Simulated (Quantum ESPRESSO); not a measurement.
# SrZrO3, cubic perovskite type, strained in the (001) plane, stepped through biaxial strain in the plane, part 6 of 8

Aim: how the results for SrZrO3, cubic perovskite type, strained in the (001) plane change with biaxial strain in the plane.

Quantum ESPRESSO 7.5; plane-wave DFT, PBE, GBRV ultrasoft pseudopotentials.

So far. Step 6 (Variable-cell relaxation, -3 %):  The last row is no step: it is a fresh SCF in the final cell with a new plane-wave basis, -1 meV from the row before.

The structure was built from a prototype and need not be the compound's stable phase.

## 9. Relaxing cell and ions, 3 %

m7.relax.in

```
&control
  prefix = 'm7.relax'
  outdir = './out'
  pseudo_dir = './pseudo'
  nstep = 40
  forc_conv_thr = 0.001
  calculation = 'vc-relax'
/
&system
  ibrav = 0
  nat = 5
  ntyp = 3
  ecutwfc = 50
  ecutrho = 250
  occupations = 'fixed'
/
&electrons
  conv_thr = 1e-10
  mixing_beta = 0.6
  electron_maxstep = 120
/
&ions
/
&cell
  cell_dofree = 'z'
  press_conv_thr = 0.3
/
ATOMIC_SPECIES
  Sr  87.6200  sr_pbe_v1.uspp.F.UPF
  O   15.9990  o_pbe_v1.2.uspp.F.UPF
  Zr  91.2240  zr_pbe_v1.uspp.F.UPF
CELL_PARAMETERS angstrom
  4.29660354250000 0.00000000000000 0.00000000000000
  0.00000000000000 4.29660354250000 0.00000000000000
  0.00000000000000 0.00000000000000 4.17145975000000
ATOMIC_POSITIONS crystal
  Sr  0.000000000000 0.000000000000 0.000000000000
  O   0.500000000000 0.500000000000 0.000000000000
  Zr  0.500000000000 0.500000000000 0.500000000000
  O   0.500000000000 0.000000000000 0.500000000000
  O   0.000000000000 0.500000000000 0.500000000000
K_POINTS automatic
  6 6 6 0 0 0
```

The run is started by

```console
OMP_NUM_THREADS=1 mpirun -n 4 pw.x -nk 4 -in m7.relax.in > m7.relax.out
```

The log of the run:

```text
[banner, memory and clock lines left out]
Program PWSCF v.7.5 starts
[...]
Message from routine setup:
[...]
number of electrons       =        40.00
     number of Kohn-Sham states=           20
     kinetic-energy cutoff     =      50.0000  Ry
     charge density cutoff     =     250.0000  Ry
[...]
number of k points=    40
[...]
Dense  grid:    34719 G-vectors     FFT dimensions: (  45,  45,  40)
[...]
negative rho (up, down):  1.250E-01 0.000E+00
     Starting wfcs are   38 randomized atomic wfcs
[...]
negative rho (up, down):  1.277E-01 0.000E+00
[...]
estimated scf accuracy    <       1.83926935 Ry
[...]
negative rho (up, down):  1.290E-01 0.000E+00
[...]
estimated scf accuracy    <       2.54130572 Ry
[...]
negative rho (up, down):  1.304E-01 0.000E+00
[...]
estimated scf accuracy    <       0.01674470 Ry
[...]
negative rho (up, down):  1.317E-01 0.000E+00
[...]
estimated scf accuracy    <       0.03207915 Ry
[...]
negative rho (up, down):  1.320E-01 0.000E+00
[...]
estimated scf accuracy    <       0.00266906 Ry
[...]
negative rho (up, down):  1.322E-01 0.000E+00
[...]
estimated scf accuracy    <       0.00179762 Ry
[...]
negative rho (up, down):  1.321E-01 0.000E+00
[...]
estimated scf accuracy    <       0.00005225 Ry
[...]
negative rho (up, down):  1.321E-01 0.000E+00
[...]
estimated scf accuracy    <       0.00005463 Ry
[...]
negative rho (up, down):  1.321E-01 0.000E+00
[...]
estimated scf accuracy    <       0.00001300 Ry
[...]
negative rho (up, down):  1.321E-01 0.000E+00
[...]
estimated scf accuracy    <       0.00000057 Ry
[...]
negative rho (up, down):  1.321E-01 0.000E+00
[...]
estimated scf accuracy    <       0.00000123 Ry
[...]
negative rho (up, down):  1.321E-01 0.000E+00
[...]
estimated scf accuracy    <       0.00000036 Ry
[...]
negative rho (up, down):  1.321E-01 0.000E+00
[...]
estimated scf accuracy    <       0.00000003 Ry
[...]
negative rho (up, down):  1.321E-01 0.000E+00
[...]
estimated scf accuracy    <          6.3E-09 Ry
[...]
negative rho (up, down):  1.321E-01 0.000E+00
[...]
estimated scf accuracy    <          1.9E-09 Ry
[...]
negative rho (up, down):  1.321E-01 0.000E+00
[...]
highest occupied level (ev):     8.2169
!    total energy              =    -266.94573173 Ry
     estimated scf accuracy    <          7.3E-11 Ry
[...]
one-electron contribution =     -68.64602778 Ry
     hartree contribution      =      54.75088786 Ry
     xc contribution           =     -58.03760765 Ry
     ewald contribution        =    -195.01298416 Ry
     convergence has been achieved in  16 iterations
     negative rho (up, down):  1.321E-01 0.000E+00
[...]
Total force =     0.000000     Total SCF correction =     0.000000
[...]
negative rho (up, down):  1.321E-01 0.000E+00
[...]
negative rho (up, down):  1.320E-01 0.000E+00
[...]
negative rho (up, down):  1.320E-01 0.000E+00
[...]
estimated scf accuracy    <       0.00004449 Ry
[...]
negative rho (up, down):  1.320E-01 0.000E+00
[...]
estimated scf accuracy    <       0.00002840 Ry
[...]
negative rho (up, down):  1.320E-01 0.000E+00
[...]
estimated scf accuracy    <       0.00000305 Ry
[...]
negative rho (up, down):  1.320E-01 0.000E+00
[...]
estimated scf accuracy    <       0.00000037 Ry
[...]
negative rho (up, down):  1.320E-01 0.000E+00
[...]
estimated scf accuracy    <       0.00000005 Ry
[...]
negative rho (up, down):  1.320E-01 0.000E+00
[...]
estimated scf accuracy    <          4.1E-09 Ry
[...]
negative rho (up, down):  1.320E-01 0.000E+00
[...]
estimated scf accuracy    <          3.0E-09 Ry
[...]
negative rho (up, down):  1.320E-01 0.000E+00
[...]
estimated scf accuracy    <          1.7E-10 Ry
[...]
negative rho (up, down):  1.320E-01 0.000E+00
[...]
highest occupied level (ev):     8.2966
!    total energy              =    -266.94642964 Ry
     estimated scf accuracy    <          2.2E-11 Ry
[...]
one-electron contribution =     -68.04993253 Ry
     hartree contribution      =      54.59332765 Ry
     xc contribution           =     -58.05921022 Ry
     ewald contribution        =    -195.43061454 Ry
     convergence has been achieved in   9 iterations
     negative rho (up, down):  1.320E-01 0.000E+00
[...]
Total force =     0.000000     Total SCF correction =     0.000000
[...]
negative rho (up, down):  1.320E-01 0.000E+00
[...]
negative rho (up, down):  1.320E-01 0.000E+00
[...]
negative rho (up, down):  1.320E-01 0.000E+00
[...]
estimated scf accuracy    <       0.00004496 Ry
[...]
negative rho (up, down):  1.320E-01 0.000E+00
[...]
estimated scf accuracy    <       0.00003097 Ry
[...]
negative rho (up, down):  1.320E-01 0.000E+00
[...]
estimated scf accuracy    <       0.00000285 Ry
[...]
negative rho (up, down):  1.320E-01 0.000E+00
[...]
estimated scf accuracy    <       0.00000042 Ry
[...]
negative rho (up, down):  1.320E-01 0.000E+00
[...]
estimated scf accuracy    <       0.00000005 Ry
[...]
negative rho (up, down):  1.320E-01 0.000E+00
[...]
estimated scf accuracy    <          3.8E-09 Ry
[...]
negative rho (up, down):  1.320E-01 0.000E+00
[...]
estimated scf accuracy    <          2.5E-09 Ry
[...]
negative rho (up, down):  1.320E-01 0.000E+00
[...]
estimated scf accuracy    <          1.5E-10 Ry
[...]
negative rho (up, down):  1.320E-01 0.000E+00
[...]
estimated scf accuracy    <          1.5E-11 Ry
[...]
negative rho (up, down):  1.320E-01 0.000E+00
[...]
highest occupied level (ev):     8.3749
!    total energy              =    -266.94663961 Ry
     estimated scf accuracy    <          9.4E-13 Ry
[...]
one-electron contribution =     -67.47042529 Ry
     hartree contribution      =      54.44255937 Ry
     xc contribution           =     -58.08086351 Ry
     ewald contribution        =    -195.83791017 Ry
     convergence has been achieved in  10 iterations
     negative rho (up, down):  1.320E-01 0.000E+00
[...]
Total force =     0.000000     Total SCF correction =     0.000000
[...]
negative rho (up, down):  1.320E-01 0.000E+00
[...]
negative rho (up, down):  1.320E-01 0.000E+00
[...]
negative rho (up, down):  1.320E-01 0.000E+00
[...]
estimated scf accuracy    <       0.00000024 Ry
[...]
negative rho (up, down):  1.320E-01 0.000E+00
[...]
estimated scf accuracy    <       0.00000014 Ry
[...]
negative rho (up, down):  1.320E-01 0.000E+00
[...]
estimated scf accuracy    <       0.00000001 Ry
[...]
negative rho (up, down):  1.320E-01 0.000E+00
[...]
estimated scf accuracy    <          1.5E-09 Ry
[...]
negative rho (up, down):  1.320E-01 0.000E+00
[...]
estimated scf accuracy    <          2.0E-10 Ry
[...]
negative rho (up, down):  1.320E-01 0.000E+00
[...]
estimated scf accuracy    <          1.6E-11 Ry
[...]
negative rho (up, down):  1.320E-01 0.000E+00
[...]
estimated scf accuracy    <          8.6E-12 Ry
[...]
negative rho (up, down):  1.320E-01 0.000E+00
[...]
highest occupied level (ev):     8.3693
!    total energy              =    -266.94664078 Ry
     estimated scf accuracy    <          9.8E-14 Ry
[...]
one-electron contribution =     -67.51146800 Ry
     hartree contribution      =      54.45315821 Ry
     xc contribution           =     -58.07930867 Ry
     ewald contribution        =    -195.80902232 Ry
     convergence has been achieved in   8 iterations
     negative rho (up, down):  1.320E-01 0.000E+00
[...]
Total force =     0.000000     Total SCF correction =     0.000000
[...]
negative rho (up, down):  1.320E-01 0.000E+00
[...]
number of electrons       =        40.00
     number of Kohn-Sham states=           20
     kinetic-energy cutoff     =      50.0000  Ry
     charge density cutoff     =     250.0000  Ry
[...]
number of k points=    40
[...]
Dense  grid:    34287 G-vectors     FFT dimensions: (  45,  45,  40)
[...]
negative rho (up, down):  1.248E-01 0.000E+00
     Starting wfcs are   38 randomized atomic wfcs
[...]
negative rho (up, down):  1.273E-01 0.000E+00
[...]
estimated scf accuracy    <       1.78976408 Ry
[...]
negative rho (up, down):  1.288E-01 0.000E+00
[...]
estimated scf accuracy    <       2.31819146 Ry
[...]
negative rho (up, down):  1.303E-01 0.000E+00
[...]
estimated scf accuracy    <       0.01652058 Ry
[...]
negative rho (up, down):  1.313E-01 0.000E+00
[...]
estimated scf accuracy    <       0.03689249 Ry
[...]
negative rho (up, down):  1.319E-01 0.000E+00
[...]
estimated scf accuracy    <       0.00429374 Ry
[...]
negative rho (up, down):  1.321E-01 0.000E+00
[...]
estimated scf accuracy    <       0.00234499 Ry
[...]
negative rho (up, down):  1.320E-01 0.000E+00
[...]
estimated scf accuracy    <       0.00002265 Ry
[...]
negative rho (up, down):  1.320E-01 0.000E+00
[...]
estimated scf accuracy    <       0.00017732 Ry
[...]
negative rho (up, down):  1.320E-01 0.000E+00
[...]
estimated scf accuracy    <       0.00002783 Ry
[...]
negative rho (up, down):  1.320E-01 0.000E+00
[...]
estimated scf accuracy    <       0.00000007 Ry
[...]
negative rho (up, down):  1.320E-01 0.000E+00
[...]
estimated scf accuracy    <       0.00000318 Ry
[...]
negative rho (up, down):  1.320E-01 0.000E+00
[...]
estimated scf accuracy    <       0.00000005 Ry
[...]
negative rho (up, down):  1.320E-01 0.000E+00
[...]
estimated scf accuracy    <          2.2E-09 Ry
[...]
negative rho (up, down):  1.320E-01 0.000E+00
[...]
estimated scf accuracy    <          1.0E-09 Ry
[...]
negative rho (up, down):  1.320E-01 0.000E+00
[...]
estimated scf accuracy    <          1.3E-10 Ry
[...]
negative rho (up, down):  1.320E-01 0.000E+00
[...]
estimated scf accuracy    <          1.1E-12 Ry
[...]
negative rho (up, down):  1.320E-01 0.000E+00
[...]
highest occupied level (ev):     8.3694
!    total energy              =    -266.94657168 Ry
     estimated scf accuracy    <          1.4E-13 Ry
[...]
one-electron contribution =     -67.51135047 Ry
     hartree contribution      =      54.45308964 Ry
     xc contribution           =     -58.07928853 Ry
     ewald contribution        =    -195.80902232 Ry
     convergence has been achieved in  17 iterations
     negative rho (up, down):  1.320E-01 0.000E+00
[...]
Total force =     0.000000     Total SCF correction =     0.000000
[...]
negative rho (up, down):  1.320E-01 0.000E+00
[...]
```

The job ended after 83 s (4 MPI ranks of Arm Neoverse V1, shared host; peak memory 0.42 GiB).

Relaxation path:

```
step  energy less that of the first step (eV)  largest force (eV/Å)  volume (Å³)
   1                                   0.0000                0.0000        77.01
   2                                  -0.0095                0.0000        76.49
   3                                  -0.0124                0.0000        75.99
   4                                  -0.0124                0.0000        76.03
   5                                  -0.0114                0.0000        76.03
```

```
conventional cell, symmetrised  before  after  change
                         a (Å)   4.297  4.297  -0.0 %
                         b (Å)   4.297  4.297  -0.0 %
                         c (Å)   4.171  4.118  -1.3 %
              volume (Å³/atom)   15.40  15.21  -1.3 %
```

The relaxed structure:

```xyz
5
Lattice="4.2966 0.0000 0.0000 0.0000 4.2966 0.0000 0.0000 0.0000 4.1183" Properties=species:S:1:pos:R:3 pbc="T T T"
Sr    0.0000    0.0000    0.0000
O     2.1483    2.1483    0.0000
Zr    2.1483    2.1483    2.0591
O     2.1483    0.0000    2.0591
O     0.0000    2.1483    2.0591
```

 The last row is no step: it is a fresh SCF in the final cell with a new plane-wave basis, +1 meV from the row before.

Read from the output:

```
free energy                    : -3631.9931 eV
valence top, on the run's zero : 8.369 eV
```

## 10. Ground state, 3 %

m7.scf.in

```
&control
  prefix = 'm7.scf'
  outdir = './out'
  pseudo_dir = './pseudo'
  calculation = 'scf'
  tprnfor = .true.
/
&system
  ibrav = 0
  nat = 5
  ntyp = 3
  ecutwfc = 40
  ecutrho = 200
  occupations = 'fixed'
  nbnd = 24
/
&electrons
  conv_thr = 1e-09
  mixing_beta = 0.6
  electron_maxstep = 120
/
ATOMIC_SPECIES
  Sr  87.6200  sr_pbe_v1.uspp.F.UPF
  O   15.9990  o_pbe_v1.2.uspp.F.UPF
  Zr  91.2240  zr_pbe_v1.uspp.F.UPF
CELL_PARAMETERS angstrom
  4.29660354200000 0.00000000000000 0.00000000000000
  0.00000000000000 4.29660354200000 0.00000000000000
  0.00000000000000 0.00000000000000 4.11825891000000
ATOMIC_POSITIONS crystal
  Sr  0.000000000000 0.000000000000 0.000000000000
  O   0.500000000000 0.500000000000 0.000000000000
  Zr  0.500000000000 0.500000000000 0.500000000000
  O   0.500000000000 0.000000000000 0.500000000000
  O   0.000000000000 0.500000000000 0.500000000000
K_POINTS automatic
  6 6 6 0 0 0
```

The run is started by

```console
OMP_NUM_THREADS=1 mpirun -n 4 pw.x -nk 4 -in m7.scf.in > m7.scf.out
```

The log of the run:

```text
[banner, memory and clock lines left out]
Program PWSCF v.7.5 starts
[...]
Message from routine setup:
[...]
number of electrons       =        40.00
     number of Kohn-Sham states=           24
     kinetic-energy cutoff     =      40.0000  Ry
     charge density cutoff     =     200.0000  Ry
[...]
number of k points=    40
[...]
Dense  grid:    24547 G-vectors     FFT dimensions: (  40,  40,  36)
[...]
negative rho (up, down):  1.231E-01 0.000E+00
     Starting wfcs are   38 randomized atomic wfcs
[...]
negative rho (up, down):  1.260E-01 0.000E+00
[...]
estimated scf accuracy    <       1.82672592 Ry
[...]
negative rho (up, down):  1.271E-01 0.000E+00
[...]
estimated scf accuracy    <       2.70023151 Ry
[...]
negative rho (up, down):  1.284E-01 0.000E+00
[...]
estimated scf accuracy    <       0.02645667 Ry
[...]
negative rho (up, down):  1.304E-01 0.000E+00
[...]
estimated scf accuracy    <       0.01655692 Ry
[...]
negative rho (up, down):  1.305E-01 0.000E+00
[...]
estimated scf accuracy    <       0.00272005 Ry
[...]
negative rho (up, down):  1.306E-01 0.000E+00
[...]
estimated scf accuracy    <       0.00097454 Ry
[...]
negative rho (up, down):  1.306E-01 0.000E+00
[...]
estimated scf accuracy    <       0.00001717 Ry
[...]
negative rho (up, down):  1.306E-01 0.000E+00
[...]
estimated scf accuracy    <       0.00000513 Ry
[...]
negative rho (up, down):  1.306E-01 0.000E+00
[...]
estimated scf accuracy    <       0.00000216 Ry
[...]
negative rho (up, down):  1.306E-01 0.000E+00
[...]
estimated scf accuracy    <       0.00000015 Ry
[...]
negative rho (up, down):  1.306E-01 0.000E+00
[...]
estimated scf accuracy    <       0.00000006 Ry
[...]
negative rho (up, down):  1.306E-01 0.000E+00
[...]
highest occupied, lowest unoccupied level (ev):     8.3699   11.4784
!    total energy              =    -266.94554824 Ry
     estimated scf accuracy    <          3.2E-10 Ry
[...]
one-electron contribution =     -67.50999729 Ry
     hartree contribution      =      54.45233676 Ry
     xc contribution           =     -58.07886537 Ry
     ewald contribution        =    -195.80902233 Ry
     convergence has been achieved in  12 iterations
     negative rho (up, down):  1.306E-01 0.000E+00
[...]
Total force =     0.000000     Total SCF correction =     0.000000
[...]
```

It took 13 s on 4 MPI ranks; peak memory 0.33 GiB.

This step gave:

| Item | Value |
| --- | --- |
| free energy | -3631.9792 eV |
| valence top, on the run's zero | 8.370 eV |
| conduction bottom, on the run's zero | 11.48 eV |
| gap by band count | 3.108 eV |

## 11. Complex band structure, 3 %

m7.cbs.in

```
&inputcond
  outdir = './out'
  prefixl = 'm7.scf'
  band_file = 'm7.cbs'
  ikind = 0
  ewind = 4.0
  epsproj = 1e-05
  nz1 = 7
  energy0 = 5.55
  denergy = -0.15
/
3
  0.00000000 0.00000000 1.00000000
  0.50000000 0.00000000 1.00000000
  0.50000000 0.50000000 1.00000000
45
```

The run is started by

```console
OMP_NUM_THREADS=1 mpirun -n 4 pwcond.x -in m7.cbs.in > m7.cbs.out
```

The log of the run:

```text
[banner, memory and clock lines left out]
Program PWCOND v.7.5 starts
[citation notice left out]

[...]
./out/m7.scf.save/

[...]
negative rho (up, down):  1.306E-01 0.000E+00
     Reading collected, re-writing distributed wavefunctions

===== INPUT FILE containing the left lead =====

     GEOMETRY:

     lattice parameter (alat)  =       8.1194  a.u.
     the volume                =     513.0513 (a.u.)^3
     the cross section         =      65.9247 (a.u.)^2
     l of the unit cell        =       0.9585 (alat)
[...]
0.1550888  -0.0000000  -0.9000000
 Left moving states:
   k1(2pi/a)   k2(2pi/a)   E-Ef (eV)
   0.0546413   0.0000000  -0.9000000
  -0.1550888  -0.0000000  -0.9000000
  -0.1550888  -0.0000000  -0.9000000

---  E-Ef =   -1.0500000  k =    0.5000000   0.5000000
---  ie =         45  ik =          3
 Nchannels of the left tip =            3
 Right moving states:
   k1(2pi/a)   k2(2pi/a)   E-Ef (eV)
  -0.0850796   0.0000000  -1.0500000
   0.1224647  -0.0000000  -1.0500000
   0.1224647  -0.0000000  -1.0500000
 Left moving states:
   k1(2pi/a)   k2(2pi/a)   E-Ef (eV)
   0.0850796   0.0000000  -1.0500000
  -0.1224646  -0.0000000  -1.0500000
  -0.1224646  -0.0000000  -1.0500000

[...]
```

It took 2.8 min on 4 MPI ranks; peak memory 0.3 GiB; 11 min of CPU time.

K across = (0, 0) in the cell's reciprocal vectors; values within 0.0025 1/Å of each other count once, columns are sorted by size at each energy, a dash where no further value was kept. The Im kz of the slowest decaying states by energy, zero at the highest filled level of the SCF mesh:

```
energy (eV)  decay 1 (Å⁻¹)  decay 2 (Å⁻¹)  decay 3 (Å⁻¹)
     -1.050          0.301          0.852           0.94
     -0.450          0.303          0.372          0.396
      0.000          0.137          0.284          0.402
      0.450          0.201          0.324          0.452
      1.050           0.25          0.335          0.459
      1.500          0.272          0.324          0.452
      1.950          0.287          0.299          0.436
      2.550          0.238          0.295          0.402
      3.000          0.154          0.258          0.285
      3.450          0.247          0.345          0.418
      4.050          0.097          0.312          0.351
      4.500          0.213          0.272          0.329
      4.950          0.118          0.312          0.452
      5.550          0.285          0.427          0.653
```

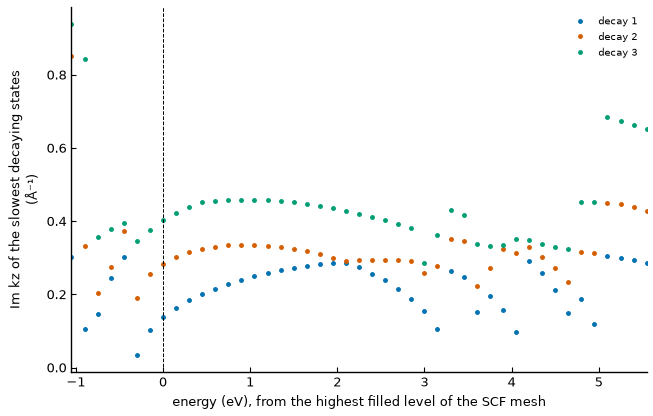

Im kz of the slowest decaying states, plotted against energy.

(Part 6 of 8 ends here.)

[Logs are printed without paths, hosts, clocks, repeated set-up lines and the standing remarks that a program may print on its own settings, such as how far it seeks lower states.]

[Hosts, paths, dates, database ids (printed as entryN), source tags and the programs' standing remarks are cut or masked in the printed files.]

[Maps of the electrostatic potential energy from the unnamed code leave out the sawtooth potential of an applied field or a dipole correction, so their vacuum need not be flat; planar profiles and work functions include it.]
